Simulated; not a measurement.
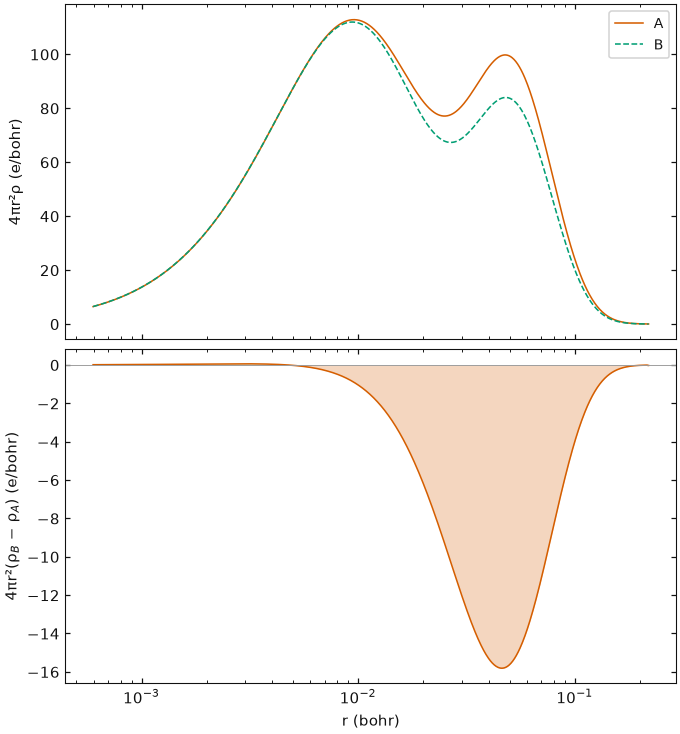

Two charge states of polonium were computed: Po⁷⁶⁺ in [He] 2s2 2p4 (high spin); Po⁷⁷⁺ in [He] 2s2 2p3 (high spin). The calculation used the in-house radial solver at this level: scalar-relativistic Kohn-Sham, Slater X-alpha with alpha = 0.925, spin-polarised, spherical densities, point nucleus.

The plot shows both radial densities and the radial density of run B less that of run A; on the logarithmic r axis, areas aren't charges.

**Assign A and B and describe the change of the density.**

A is Po⁷⁶⁺ in [He] 2s2 2p4 (high spin); B is Po⁷⁷⁺ in [He] 2s2 2p3 (high spin). B holds hardly more charge than A anywhere and 1.0 electrons fewer where it is negative (most at r = 0.046 bohr), a net change of −1. The energy of B less that of A is 22.24 keV.

Timing: of two timed runs behind this, the shorter took 0.07 s of wall time and the longer 0.09 s, on one thread (processor not recorded).
